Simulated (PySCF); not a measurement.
NMR shielding calculation, with input and output: C5H7ClO

System: C5H7ClO.
Method: GIAO KT3/pcSseg-1 NMR shielding, non-relativistic, IEF-PCM water (PySCF 2.14.0).

The geometry comes from this level: GFN2-xTB. Figures and captions count atoms from 1; the log counts them from 0 in places.

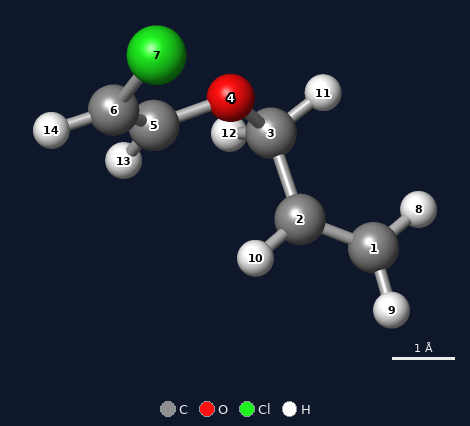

Fig. 1: The structure (ball-and-stick view, seen at a tilt; atoms are numbered from 1 in the order of the input).

### The input
```
{"job": {"xc": "KT3", "basis": "pcSseg-1", "solvent": "water", "kind": "nmr", "pop": false}, "charge": 0, "multiplicity": 1}
C      2.647916     0.088102     0.243117
C      1.404880    -0.196379    -0.092131
C      0.457310     0.778609    -0.730812
O     -0.826006     0.747466    -0.138029
C     -1.599320    -0.315977    -0.444580
C     -2.717865    -0.620521     0.203758
Cl    -3.285667     0.290777     1.548296
H      3.070550     1.065236     0.077341
H      3.297449    -0.645404     0.688185
H      0.989692    -1.179845     0.087108
H      0.814653     1.803276    -0.606473
H      0.376811     0.559371    -1.808098
H     -1.288338    -0.928096    -1.286396
H     -3.342741    -1.447088    -0.082051
```

The first line tells a small driver script what to run in PySCF; the rest is the geometry in Å.

Run on 1 CPU thread, shared host.

Launched with:
```bash
OMP_NUM_THREADS=1 python <driver script> task.json out
```

### What the program printed
```
coarse grid: 12480 points
cycle   1  E = -737.1833492644  dE =  8.034e-01  |g| = 6.540e-01  |ddm| = 3.452e+00
cycle   2  E = -737.0277596213  dE =  1.556e-01  |g| = 1.090e+00  |ddm| = 1.547e+00
cycle   3  E = -737.2584269043  dE = -2.307e-01  |g| = 2.556e-01  |ddm| = 1.151e+00
cycle   4  E = -737.2721242576  dE = -1.370e-02  |g| = 6.919e-02  |ddm| = 2.574e-01
cycle   5  E = -737.2730598870  dE = -9.356e-04  |g| = 3.489e-02  |ddm| = 7.921e-02
cycle   6  E = -737.2733645130  dE = -3.046e-04  |g| = 8.690e-03  |ddm| = 3.434e-02
cycle   7  E = -737.2733829129  dE = -1.840e-05  |g| = 2.542e-03  |ddm| = 8.944e-03
cycle   8  E = -737.2733842526  dE = -1.340e-06  |g| = 1.121e-03  |ddm| = 2.533e-03
final grid: 116600 points
cycle   9  E = -737.3154575397  dE = -1.899e-04  |g| = 2.342e-02  |ddm| = 5.989e-02
cycle  10  E = -737.3152636379  dE =  1.939e-04  |g| = 3.717e-02  |ddm| = 4.981e-02
cycle  11  E = -737.3155230540  dE = -2.594e-04  |g| = 8.616e-03  |ddm| = 3.821e-02
cycle  12  E = -737.3155373179  dE = -1.426e-05  |g| = 2.605e-03  |ddm| = 8.541e-03
cycle  13  E = -737.3155390343  dE = -1.716e-06  |g| = 5.101e-04  |ddm| = 2.432e-03
cycle  14  E = -737.3155391042  dE = -6.992e-08  |g| = 1.072e-04  |ddm| = 6.095e-04
cycle  15  E = -737.3155391070  dE = -2.743e-09  |g| = 2.934e-05  |ddm| = 1.172e-04
cycle  16  E = -737.3155391072  dE = -2.117e-10  |g| = 7.282e-06  |ddm| = 2.934e-05
```

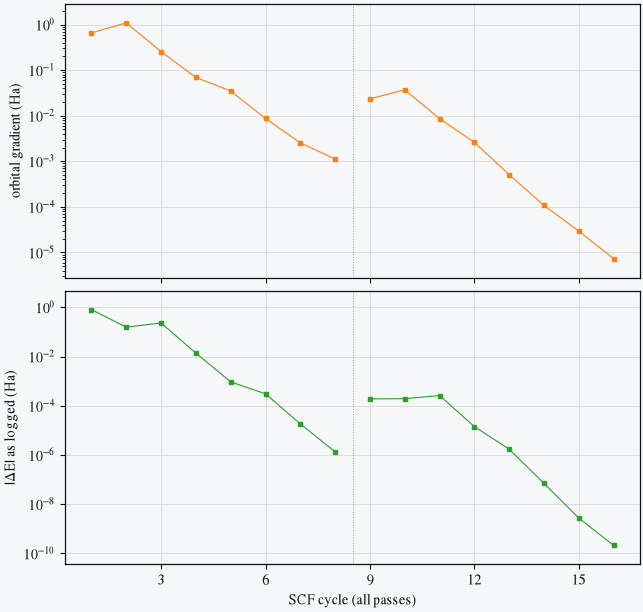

Fig. 2: Convergence of the self-consistent field: orbital gradient and size of the energy change against the SCF cycle. The dotted line marks the change from a coarse to the final integration grid. The first 8 cycles use a coarse grid, the final grid takes over at cycle 9, and the field converges after 16 cycles in all.

```
converged SCF energy = -737.3155391072

GIAO shielding tensors (ppm)
atom      isotropic    diamagn.    paramagn.     s11        s22        s33       span
  0 C       73.250     252.103    -178.854    -26.420     82.336    163.833    190.253
  1 C       51.435     258.167    -206.732    -55.481     60.147    149.640    205.121
  2 C      107.640     245.556    -137.916     81.680     92.251    148.989     67.309
  3 O      197.948     398.108    -200.160    105.241    205.472    283.131    177.890
  4 C       40.356     252.848    -212.492    -44.626     70.357     95.336    139.962
  5 C       89.882     255.191    -165.308     25.716    117.003    126.927    101.210
  6 Cl     823.637    1148.804    -325.168    626.715    870.451    973.744    347.029
  7 H       26.355      30.258      -3.902     23.395     25.814     29.857      6.462
  8 H       26.393      29.267      -2.874     23.544     25.577     30.058      6.514
  9 H       25.556      33.494      -7.938     22.764     24.269     29.636      6.872
 10 H       27.104      30.356      -3.252     23.379     26.688     31.243      7.864
 11 H       26.742      29.270      -2.527     22.979     26.966     30.281      7.302
 12 H       25.062      31.290      -6.228     23.411     24.530     27.244      3.833
 13 H       26.509      29.425      -2.916     21.725     27.049     30.752      9.028
```

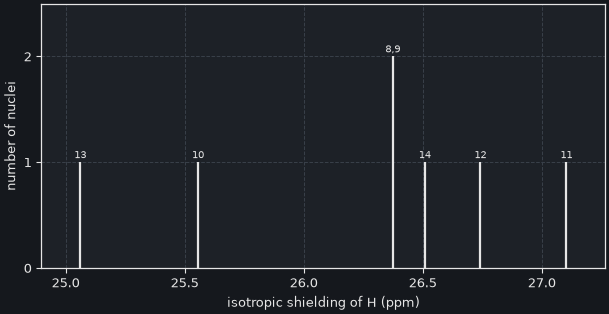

Fig. 3: Isotropic shieldings of the hydrogen nuclei in this fixed geometry, labelled by atom number; shielding grows to the right, so chemical shift grows to the left. The least shielded is H13 (25.1 ppm), the most shielded H11 (27.1 ppm).

### Summary

- outcome: converged
- total energy: −737.315539 hartree
- HOMO: −5.47 eV
- LUMO: −0.93 eV
- dipole moment: 4.04 D
- isotropic shielding, C: 40.4 to 107.6 ppm
- isotropic shielding, O: 197.9 ppm
- isotropic shielding, Cl: 823.6 ppm
- isotropic shielding, H: 25.1 to 27.1 ppm
- wall time: 14 s
- peak memory: 0.66 GiB

Hardware: one thread of Arm Neoverse V1. The machine was shared with other jobs.
